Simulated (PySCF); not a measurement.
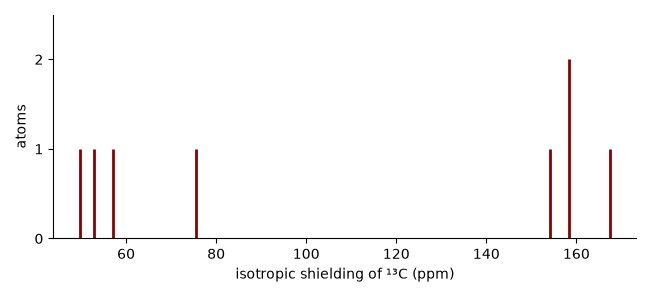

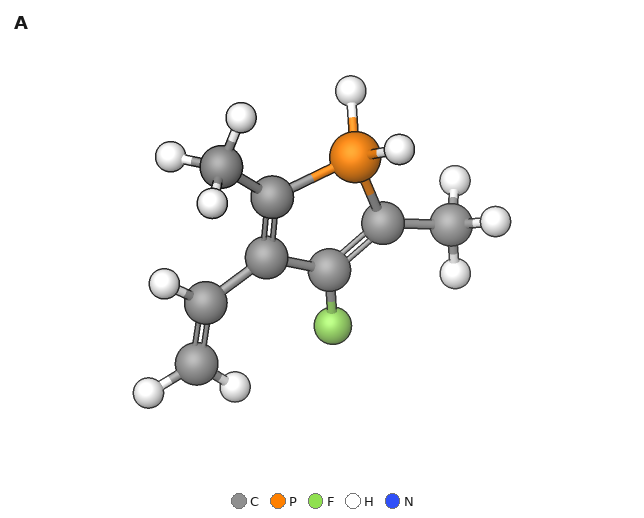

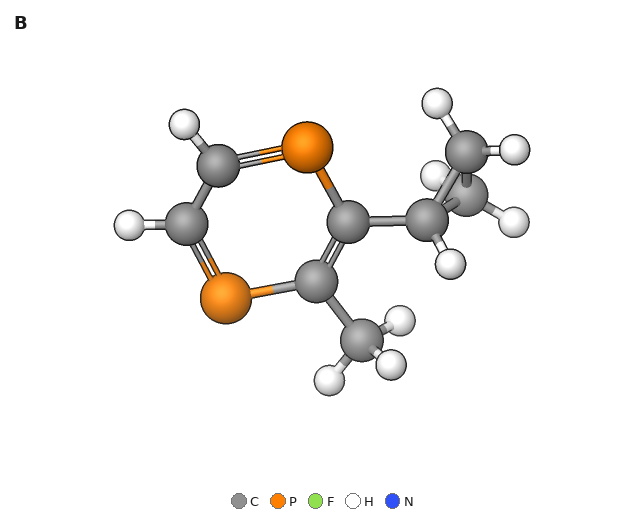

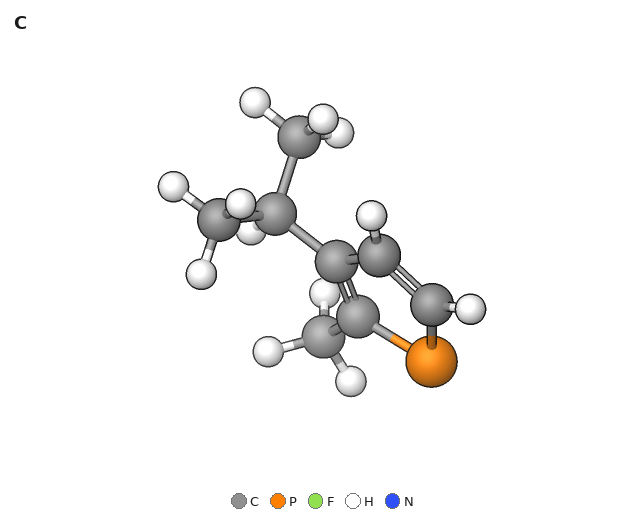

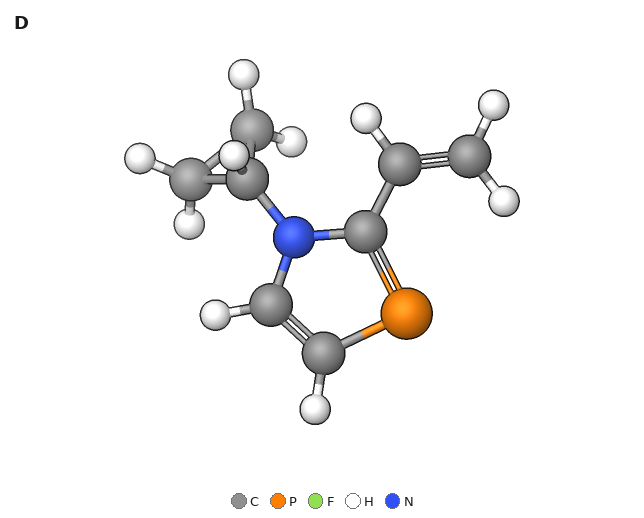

The sticks are computed shieldings of one of the molecules, for one fixed geometry (GFN2-xTB) with near-equal lines merged to their mean. Low shielding means a high chemical shift. Method: GIAO PBE0/pcSseg-1 NMR shielding, non-relativistic, gas phase (PySCF 2.14.0).

Which molecule gives this pattern?

C, `Cc1[p-]ccc1C(C)C`. Its 8 C atoms give lines at 49.7, 52.9, 57.0, 75.5, 154.1, 158.4 (2 atoms), 167.4 ppm.

The geometry is semi-empirical. Around P such bond lengths and angles can be off by a tenth of an ångström or more and by several degrees, and values that hang on the shape move with them.

Run times: 4 timed runs behind this (PBE0/pcSseg-1 NMR shielding; inputs of 20 to 21 atoms) took 2 to 2.4 min of wall time each, on one thread (processor not recorded).
